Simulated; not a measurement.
# Ta in [Xe] 4f14 5d1 6s2 6d2: an all-electron calculation

Wanted: eigenvalues, radial structure and energy terms of neutral tantalum.

Program: a radial shooting solver on a logarithmic mesh, Libxc functionals. Level of theory: Dirac Kohn-Sham, PBEsol, spin-unpolarised, spherical densities, point nucleus; open shells are shared between the two j in proportion to 2j + 1. These are calculated values, not measurements, unless marked.

**1. The system**

- element: tantalum (Z = 73)
- charge: 0
- electrons: 73
- configuration: [Xe] 4f14 5d1 6s2 6d2

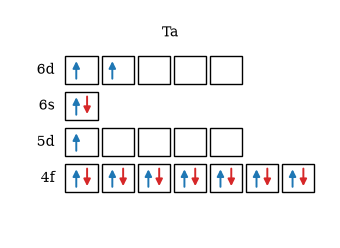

Occupation of the outer shells (arrows by Hund's rule).

In the logs a row gives level, spin channel, occupation and eigenvalue; Etot, Ekin, Encl (electron-nucleus), Eh (Hartree) and Exc are energies, all in hartree; err is the last residual, it the number of iterations.

**2. The calculation**

Settings of this run:

```text
Z 73
configuration [Xe] 4f14 5d1 6s2 6d2
relativity Dirac
functional pbe_sol,pbe_sol
spin unpolarised
j_filling average
nucleus point
c 137.035999084
```

The log of the run:

```text
1s1/2   1   2.0000       -2472.03143159
2s1/2   1   2.0000        -424.84834394
2p1/2   1   2.0000        -406.04473050
2p3/2   1   4.0000        -359.38861916
3s1/2   1   2.0000         -97.67978401
3p1/2   1   2.0000         -89.32774525
3p3/2   1   4.0000         -79.28444428
3d3/2   1   4.0000         -65.18681250
3d5/2   1   6.0000         -62.99869814
4s1/2   1   2.0000         -20.28485501
4p1/2   1   2.0000         -16.84413778
4p3/2   1   4.0000         -14.52880813
4d3/2   1   4.0000          -8.87729129
4d5/2   1   6.0000          -8.45206525
4f5/2   1   6.0000          -1.42692417
4f7/2   1   8.0000          -1.35390193
5s1/2   1   2.0000          -3.15218949
5p1/2   1   2.0000          -2.14585816
5p3/2   1   4.0000          -1.81391609
5d3/2   1   0.4000          -0.52716488
5d5/2   1   0.6000          -0.49742287
6s1/2   1   2.0000          -0.46326124
6d3/2   1   0.8000          -0.04509310
6d5/2   1   1.2000          -0.04331241
Etot -15620.613299141603
Ekin 17538.245135604207
Encl -38935.61753285643
Eh 6088.886685744596
Exc -312.12758763398
err 3.957699861199762e-09
it 15
```

**3. Orbitals and density**

From the orbitals of this run (lengths in bohr):

```tsv
level	occupation	energy (eV)	<r>	outermost maximum (interpolated)	90 % within	nodes
1s1/2	2	-67267	0.01866	0.0117	0.0340	0
2s1/2	2	-11560.7	0.07835	0.0671	0.122	1
2p1/2	2	-11049.0	0.06488	0.0499	0.108	0
2p3/2	4	-9779.5	0.07272	0.0567	0.118	0
3s1/2	2	-2658.0	0.2044	0.189	0.300	2
3p1/2	2	-2430.7	0.1943	0.177	0.292	1
3p3/2	4	-2157.4	0.2089	0.191	0.313	1
3d3/2	4	-1773.8	0.1830	0.150	0.285	0
3d5/2	6	-1714.3	0.1875	0.154	0.291	0
4s1/2	2	-551.98	0.4588	0.429	0.660	3
4p1/2	2	-458.35	0.4645	0.429	0.676	2
4p3/2	4	-395.35	0.4978	0.459	0.724	2
4d3/2	4	-241.56	0.5167	0.456	0.776	1
4d5/2	6	-229.99	0.5282	0.466	0.793	1
5s1/2	2	-85.775	1.095	0.988	1.57	4
5p1/2	2	-58.392	1.206	1.06	1.76	3
5p3/2	4	-49.359	1.306	1.15	1.90	3
4f5/2	6	-38.829	0.6316	0.438	1.06	0
4f7/2	8	-36.842	0.6420	0.444	1.08	0
5d3/2	0.4	-14.345	1.849	1.47	2.85	2
5d5/2	0.6	-13.536	1.903	1.51	2.93	2
6s1/2	2	-12.606	2.824	2.51	4.07	5
6d3/2	0.8	-1.227	7.094	6.09	10.6	3
6d5/2	1.2	-1.179	7.236	6.24	10.7	3
```

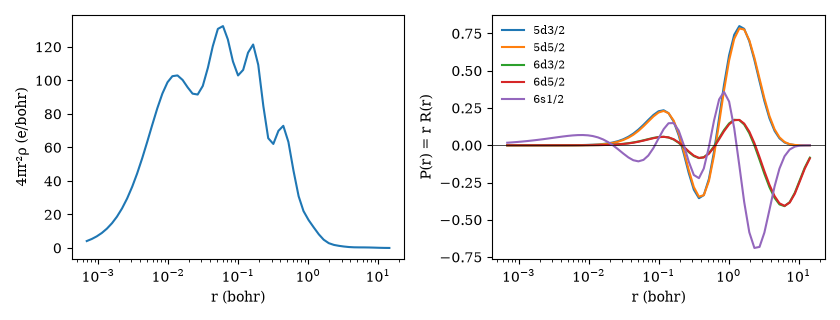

Left: shells in the radial density. Right: radial functions of the outer levels.

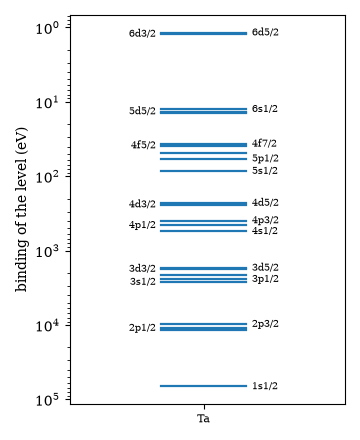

Level scheme on a logarithmic scale; filled levels blue, empty ones red.

Slater integrals of the outer shells (eV):

```tsv
integral	shells	value
F0	6d5/2, 6d5/2	3.391
F2	6d5/2, 6d5/2	1.800
F4	6d5/2, 6d5/2	1.196
F0	6d5/2, 6d3/2	3.424
F2	6d5/2, 6d3/2	1.815
F4	6d5/2, 6d3/2	1.204
G0	6d5/2, 6d3/2	3.420
G2	6d5/2, 6d3/2	1.814
G4	6d5/2, 6d3/2	1.204
F0	6d5/2, 6s1/2	4.283
```

X-ray form factor f at sin θ/λ (1/Å): 0.05: 70.77, 0.15: 64.74, 0.25: 58.09, 0.4: 48.52, 0.6: 38.18, 1: 25.04, 1.5: 17.26.

**4. Results**

| quantity | value |
| --- | --- |
| total energy | -15620.6133 hartree |
| exchange-correlation share of it | 2.00 % |
| −T/E | 1.1228 |
| highest occupied level | 6d5/2, -1.179 eV |
| most extended occupied level | 6d5/2, <r> = 7.24 bohr |
| radius at density 0.001 e/bohr³ | 5.34 bohr |
| maxima of the radial density | 4 |

**Reading.** 6 principal shells are occupied and 4 maxima appear in the radial density; where shells overlap, one shows as a shoulder or not at all. −T/E is 1.123: with relativity the kinetic term as defined here no longer equals −E. This is not the tabulated ground configuration, so its levels and sizes aren't those of the ground state, and no measured value stands beside it.

Time and hardware: the run behind this took 0.28 s (wall time) on one thread (processor not recorded).
